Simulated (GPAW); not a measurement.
**Property calculation, with input and output: SiPH$_{6}$ (charge +1)**

- system: SiPH$_{6}$, charge +1
- method: PBE0/plane waves, RKS, dispersion D3(BJ), scalar-relativistic datasets (GPAW 26.7.0)

The atoms were displaced at random from an optimised geometry.

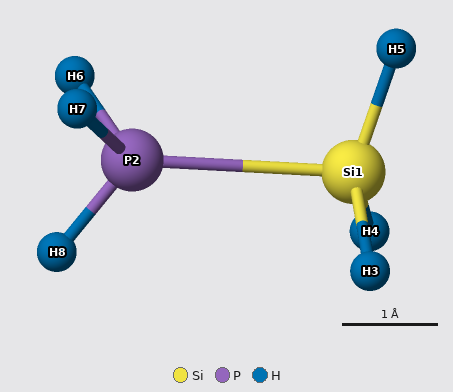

Figure 1. The input geometry (ball-and-stick view, seen at a tilt; atoms are numbered from 1 in the order of the input). Bond lengths as drawn: H–P 1.26 to 1.43 Å, H–Si 1.40 to 1.64 Å and P–Si 2.34 Å.

Summary:

```json
{"quantity": "outcome", "value": "converged"}
{"quantity": "energy relative to the program's reference atoms", "value": "−24.9232 eV"}
{"quantity": "dispersion energy", "value": "−0.004840 hartree"}
{"quantity": "largest force", "value": "5.038 eV/Å"}
{"quantity": "hardware", "value": "1 thread of Arm Neoverse V1, 24 GiB of memory available, shared host"}
{"quantity": "wall time", "value": "3.3 min"}
{"quantity": "peak memory", "value": "0.94 GiB"}
```

Input file (calc.py):
```python
from ase import Atoms
from ase.calculators.mixing import SumCalculator
from dftd3.ase import DFTD3
from gpaw import GPAW, PW

# Structure
system = Atoms("SiPHHHHHH",
    positions=[[ -0.469971,   0.687325,  -1.022290],
               [  0.325949,  -0.443596,   0.861498],
               [ -0.028362,  -0.474842,  -2.084537],
               [ -1.886883,   0.710795,  -0.773617],
               [  0.286955,   1.860655,  -1.086922],
               [  0.228092,   0.245906,   2.048593],
               [  1.729693,  -0.710092,   0.964366],
               [ -0.032984,  -1.586209,   1.237514]])
system.set_cell([14.0, 14.0, 14.0])
system.center()

# GPAW settings
calc = GPAW(mode={"name": "pw", "ecut": 500},
            xc="PBE0",
            charge=1,
            occupations={"name": "fermi-dirac", "width": 0.01},
            maxiter=80,
            txt="-")
system.calc = SumCalculator([DFTD3(method="PBE0", damping="d3bj"), calc])

energy = system.get_potential_energy()
print(f"Energy = {energy:.5f} eV")
forces = system.get_forces()
print("Forces (eV/Ang)")
for symbol, f in zip(system.symbols, forces):
    print(f'{symbol:2} {f[0]:9.4f} {f[1]:9.4f} {f[2]:9.4f}')
homo, lumo = calc.get_homo_lumo()
print(f"HOMO                    {homo:.3f} eV")
print(f"LUMO: {lumo:.3f} eV")
print(f"Gap                     {lumo - homo:.3f} eV")
```

Command:
```bash
python calc.py > calc.log
```

Output:
```
__  _  _
 | _ |_)|_||  |
 |__||  | ||/\| - 26.7.0

units:  Angstrom and eV
cores:  1
OpenMP: False

Versions:
  Python: 3.12.14
  ASE:    3.29.0
  Numpy:  2.5.5
  Scipy:  1.18.1
  Libxc:  7.0.0

        _gpaw.cpython-312-aarch64-linux-gnu.so

Input parameters:
  mode=PW(ecut=500),
  charge=1,
  maxiter=80,
  occupations=Occupations(name='fermi-dirac', width=0.01),
  xc=XC(name='PBE0')

Diagonalizing LCAO Hamiltonian
Converting LCAO to pw mode
          .---------------------------------.
         /|                                 |
        / |                                 |
       /  |                                 |
      /   |                                 |
     /    |                                 |
    /     |                                 |
   /      |                                 |
  /       |                                 |
 *        |                                 |
 |        |            H                    |
 |        |                                 |
 |        |            P  H                 |
 |        |           H H                   |
 |        |       H   Si                    |
 |        |                                 |
 |        |           H                     |
 |        .---------------------------------.
 |       /                                 /
 |      /                                 /
 |     /                                 /
 |    /                                 /
 |   /                                 /
 |  /                                 /
 | /                                 /
 |/                                 /
 *---------------------------------*

Atoms  # Å, Bohr magnetons
|   | symbol |        x |        y |        z |    initial magnetic moments |
|---|--------|----------|----------|----------|-----------------------------|
| 0 |     Si | 6.608624 | 7.550102 | 5.995682 | ( 0.0000,  0.0000,  0.0000) |
| 1 |      P | 7.404544 | 6.419181 | 7.879470 | ( 0.0000,  0.0000,  0.0000) |
| 2 |      H | 7.050233 | 6.387935 | 4.933435 | ( 0.0000,  0.0000,  0.0000) |
| 3 |      H | 5.191712 | 7.573572 | 6.244355 | ( 0.0000,  0.0000,  0.0000) |
| 4 |      H | 7.365550 | 8.723432 | 5.931050 | ( 0.0000,  0.0000,  0.0000) |
| 5 |      H | 7.306687 | 7.108683 | 9.066565 | ( 0.0000,  0.0000,  0.0000) |
| 6 |      H | 8.808288 | 6.152685 | 7.982338 | ( 0.0000,  0.0000,  0.0000) |
| 7 |      H | 7.045611 | 5.276568 | 8.255486 | ( 0.0000,  0.0000,  0.0000) |

Unit cell  # Å
| periodic |         x |         y |         z |   lengths |    angles |
|----------|-----------|-----------|-----------|-----------|-----------|
|       no | 14.000000 |  0.000000 |  0.000000 | 14.000000 | 90.000000 |
|       no |  0.000000 | 14.000000 |  0.000000 | 14.000000 | 90.000000 |
|       no |  0.000000 |  0.000000 | 14.000000 | 14.000000 | 90.000000 |

Number of symmetries: 1
Symmetry operations  # r_c * U_cc + t_c -> r_c
|   | kind |            matrix            |
|---|------|------------------------------|
| 0 |  E   |  1, 0, 0,  0, 1, 0,  0, 0, 1 |

BZ-sampling:
  Number of BZ points: 1
  Number of IBZ points: 1

  Monkhorst-Pack size: [1, 1, 1]
  Monkhorst-Pack shift: [0, 0, 0]

K-points  # in reciprocal-cell coordinates
|   |                                coordinates |     weight |
|---|--------------------------------------------|------------|
| 0 | (  0.00000000,   0.00000000,   0.00000000) | 1.00000000 |

Plane wave coefficients: 34896
Cutoff: 500.0 eV

Spin-components: 1 (collinear spins)
Bands:           13
Projectors:      28
Spin-degeneracy: 2
Datatype:        float64

  Storage: CPU
  Wave functions: 7_258_368 bytes (7_258_368 per core)
  Projectors: 16_750_080 bytes (16_750_080 per core)

Parallelization:
  kpt:    1
  domain: 1
  band:   1

Density:
  Valence electrons: 15.0
  Components: 1
  Grid points: [75 75 75]
  Charge: 1.0  # |e|

Potential:
  Grid points: [75 75 75]

species:
  Si:
    name:    Silicon
    Z:       14.0
    valence: 4
    core:    10
    charge:  0.0  # [|e|]
    file:    Si.PBE.gz
    compensation charges:
      type: gauss
      rc: 0.33  # [Å]
      lmax: 2
    cutoffs:
      filter: 1.86  # [Å]
      core: 2.06  # [Å]
    projectors
    | kind |    occ | energy [eV] | rcut [Å] |
    |------|--------|-------------|----------|
    |   3s |  2.000 |     -10.812 |    1.058 |
    |   3p |  2.000 |      -4.081 |    1.058 |
    |    s |        |      16.399 |    1.058 |
    |    p |        |      23.130 |    1.058 |
    |    d |        |       0.000 |    1.058 |

    Using partial waves for Si as LCAO basis

  P:
    name:    Phosphorus
    Z:       15.0
    valence: 5
    core:    10
    charge:  0.0  # [|e|]
    file:    P.PBE.gz
    compensation charges:
      type: gauss
      rc: 0.30  # [Å]
      lmax: 2
    cutoffs:
      filter: 1.69  # [Å]
      core: 1.81  # [Å]
    projectors
    | kind |    occ | energy [eV] | rcut [Å] |
    |------|--------|-------------|----------|
    |   3s |  2.000 |     -13.968 |    0.953 |
    |   3p |  3.000 |      -5.506 |    0.953 |
    |    s |        |      13.244 |    0.953 |
    |    p |        |      21.705 |    0.953 |
    |    d |        |       0.000 |    0.953 |

    Using partial waves for P as LCAO basis

  H:
    name:    Hydrogen
    Z:       1.0
    valence: 1
    core:    0
    charge:  0.0  # [|e|]
    file:    H.PBE.gz
    compensation charges:
      type: gauss
      rc: 0.15  # [Å]
      lmax: 2
    cutoffs:
      filter: 0.85  # [Å]
      core: 0.53  # [Å]
    projectors
    | kind |    occ | energy [eV] | rcut [Å] |
    |------|--------|-------------|----------|
    |   1s |  1.000 |      -6.494 |    0.476 |
    |    s |        |      20.717 |    0.476 |
    |    p |        |       0.000 |    0.476 |

    Using partial waves for H as LCAO basis

Reference energy: -17264.198882  # eV

eigensolver:
  PPCG
  Converge bands: occupied
  niter=2

density mixing:
  MSR1-Mixer
  Pratt-step length: 0.05
  Maximum mixing coefficient: 0.75
  Old densities: 10
  SVD Regularization: 0.005
  Good broyden scale: 1.0
  Trust region scale: 1.0
  Backstep threshold: 4.0
  History deletion threshold: 6.0
  Fourier metric: weight=20.0, sigma=0.015

occupation numbers:
  Fermi-Dirac:
    width: 0.0100  # eV

poisson solver:
  ecut: 4000.0  # eV
  # using Gaussian-shaped compensation charge: e^(-alpha r^2)
  alpha: 0.06579484654897395   # bohr^-2
xc functional:
  name: HYB_GGA_XC_PBEH with 2 nearest neighbor stencil

Initialization done in: 2.882 s

convergence criteria:
- Maximum [total energy] change in last 3 cyles: 0.0005 eV / valence electron
- Maximum integral of absolute [dens]ity change: 0.0001 electrons / valence electron
- Maximum integral of absolute [eigenst]ate change: 4e-08 eV^2 / valence electron
maximum number of iterations: 80

IBZ(<points: 1, symmetries: 1>)
Occupied bands: 7
Transforming wave functions from IBZ to BZ: 0.011 seconds
Distributing wave functions and iFFT-ing to real space: 0.081 seconds
SCF iterations
|iter     |     time |      energy | eigst |  dens |
|---------|----------|-------------|-------|-------|
|iter:   1| 00:00:14 | -330.855951 | +0.96 |       |
|iter:   2| 00:00:26 |  -28.344211 | -0.41 | -0.49 |
|iter:   3| 00:00:39 |  -39.631845 | +0.31 | -0.50 |
|iter:   4| 00:00:52 |  -23.730812 | -0.10 | -0.31 |
|iter:   5| 00:01:05 |  -24.905529 | -0.62 | -1.01 |
|iter:   6| 00:01:18 |  -24.837929 | -1.98 | -1.22 |
|iter:   7| 00:01:30 |  -24.915403 | -1.42 | -1.47 |
|iter:   8| 00:01:43 |  -24.806854 | -2.77 | -1.38 |
|iter:   9| 00:01:56 |  -24.789777 | -2.28 | -1.72 |
|iter:  10| 00:02:08 |  -24.792521 | -3.77 | -2.17 |
|iter:  11| 00:02:21 |  -24.791341c| -3.82 | -2.40 |
|iter:  12| 00:02:34 |  -24.791473c| -5.25 | -3.16 |
|iter:  13| 00:02:46 |  -24.791465c| -5.83 | -3.47 |
|iter:  14| 00:02:59 |  -24.791465c| -6.92 | -3.96 |
|iter:  15| 00:03:11 |  -24.791465c| -7.60c| -4.66c|

Converged in 15 steps
SCF loop duration: 188.005 s (12.534 s/step)
Energy contributions relative to reference atoms: (reference = -17264.198882)

Energy contributions:
  Kinetic:          30.751866
  Coulomb:         -32.201880
  Zero:             -0.091951
  External:          0.000000
  Xc:              282.679334
  Entropy:          -0.000000
  Spinorbit:         0.000000
  Hybrid_Xc_Cc:      -271.884019
  Hybrid_Xc_Vc:        -4.371548
  Hybrid_Xc_Vv:       -29.673266
  ----------------------------
  Free energy:     -24.791465
  Extrapolated:    -24.791465

dipole moment: (7.113818, 6.887142, 7.206064)  # |e|*Ang

Fermi level: -12.096
Eigenvalues  # (at kpt = [0.000, 0.000, 0.000])
| band index |      eig [eV] | occ [0-2] |
|------------|---------------|-----------|
|          0 |       -25.358 |     2.000 |
|          1 |       -20.842 |     2.000 |
|          2 |       -17.917 |     2.000 |
|          3 |       -17.205 |     2.000 |
|          4 |       -16.058 |     2.000 |
|          5 |       -15.694 |     2.000 |
|          6 |       -14.719 |     2.000 |
|          7 |        -5.895 |     0.000 |
|          8 |        -5.699 |     0.000 |
|          9 |        -5.230 |     0.000 |
|         10 |        -4.682 |     0.000 |
|         11 |        -4.180 |     0.000 |
|         12 |        -3.649 |     0.000 |

Gap: 8.824 eV
Transition (v -> c):
  (s=0, k=0, n=6, [0.00, 0.00, 0.00]) -> (s=0, k=0, n=7, [0.00, 0.00, 0.00])
No difference between direct/indirect transitions
vacuum-level: -1.450  # V
Energy = -24.92317 eV

Forces  # eV/Ang
|        x |        y |        z |
|----------|----------|----------|
|  0.45085 | -3.67892 | -1.50875 |  # Si   0
|  2.76474 |  3.96079 | -0.93053 |  # P    1
| -0.60380 |  1.61060 |  1.24319 |  # H    2
| -0.70076 |  0.19085 |  0.16456 |  # H    3
|  0.86775 |  1.46647 |  0.07741 |  # H    4
| -0.34239 |  0.57282 |  0.56508 |  # H    5
| -0.36180 |  0.36530 | -0.58696 |  # H    6
| -2.07130 | -4.49057 |  0.98098 |  # H    7

Force computation time: 4.362  # s
Forces (eV/Ang)
Si    0.4517   -3.6750   -1.4939
P     2.7621    3.9643   -0.9371
H    -0.6001    1.6026    1.2407
H    -0.6977    0.1890    0.1673
H     0.8679    1.4627    0.0806
H    -0.3434    0.5733    0.5602
H    -0.3653    0.3674   -0.5901
H    -2.0719   -4.4869    0.9773
HOMO                    -14.719 eV
LUMO: -5.895 eV
Gap                     8.824 eV
```
